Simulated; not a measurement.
**ZrSe2 (slab): density, localisation and related maps**

The calculation's input:

```
crystal:
  lattice:
    - [3.7546338343, 0.0, 0.0]
    - [-1.8773169171, 3.2516082824, 0.0]
    - [0.0, 0.0, 23.8752120496]
  atoms:
    - { symbol: Zr, position: [0.0, 0.0, 0.2552355556] }
    - { symbol: Se, position: [0.3333333333, 0.6666666667, 0.3219911098] }
    - { symbol: Se, position: [0.6666666667, 0.3333333333, 0.1884800014] }
    - { symbol: Zr, position: [-0.1111111111, 0.1111111111, 0.528221865] }
    - { symbol: Se, position: [0.2222222222, 0.7777777778, 0.5949774193] }
    - { symbol: Se, position: [0.5555555556, 0.4444444444, 0.4614663108] }
basis:
  ecutwfc: 420
kpoints:
  mp_grid: { grid: [9, 9, 1] }
hamiltonian:
  xc: pbe
  pseudopotentials: { kind: paw, paw: { folder: soft_1 } }
  dispersion: d3bj
scf:
  occupations: { method: gaussian, width: 0.05 }
output:
  forces: true
  eigenvalues: true
  write_density: true
  write_potential: true
  elf: true
  volumetric_format: npy
efield:
  axis: 3
  dipole_correction: true
  ramp_width: 0.04
```

Command:

```sh
dft run input.yaml --threads 2 --pin off --max-ram 6144MiB --backend cpu --events-out ev --progress --plain --runs-dir out
```

A point of a scan over the structure, not its minimum; PAW files of the earlier set (soft_1).

These are results of DFT PBE+D3(BJ), scalar-relativistic, plane waves, PAW, not measurements.

In a PAW calculation such maps are meaningful between the atoms, not at the nuclei.

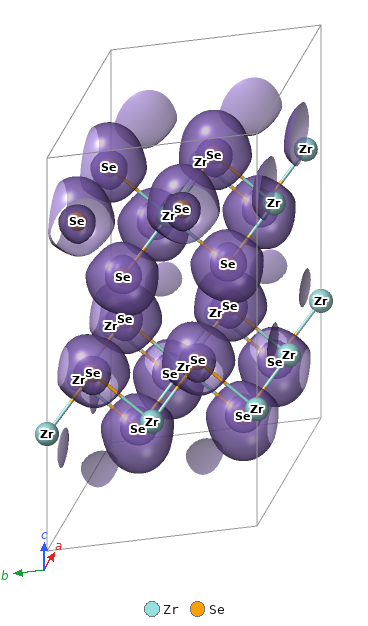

Figure 1. Isosurface of the electron localisation function at 0.7 (purple), seen at an oblique angle. Core shells and regions of very low density are left out. Sticks mark near contacts.

Q: Where are the electrons localised?

A: The surface consists of four regions wrapped around Se (the valence shell of each), counted in one cell of 6 atoms. Counts are for one cell; the picture repeats the cell along the surface. Profiles from the grid: Zr–Se (2.69 Å): the ELF is about 0.45 at the midpoint.

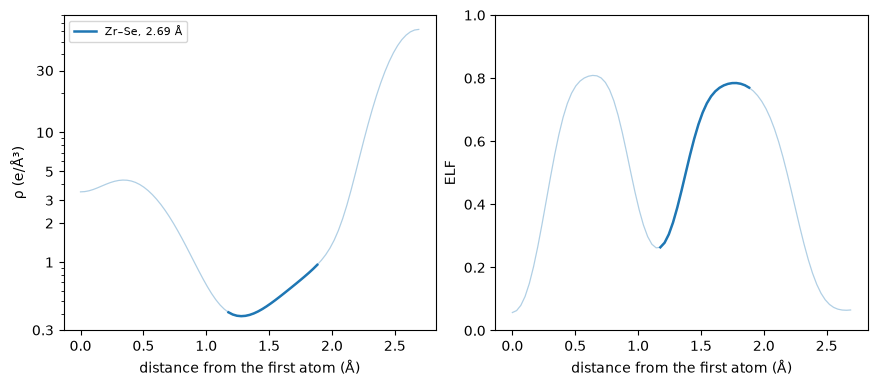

Figure 2. Valence electron density and ELF along straight lines between neighbouring atoms. Thin, pale parts lie inside the atomic spheres.

Q: What can be read from the curves?

A: Zr–Se (2.69 Å): the density is about 0.39 e/Å³ at the midpoint; the ELF is about 0.45 at the midpoint.

Q: Does the calculation make it a metal, or give it a gap?

A: It is gapped, with a Kohn–Sham gap of 0.32 eV on the k-point mesh, an upper bound to the gap of this method.

Cost: the PBE+D3(BJ) single point behind this (6 atoms in its input) took 8.6 s (wall time) on 2 threads of AMD EPYC 9R45 (Zen 5), with a peak memory of 0.73 GiB. The host was shared, and the program was a development build.
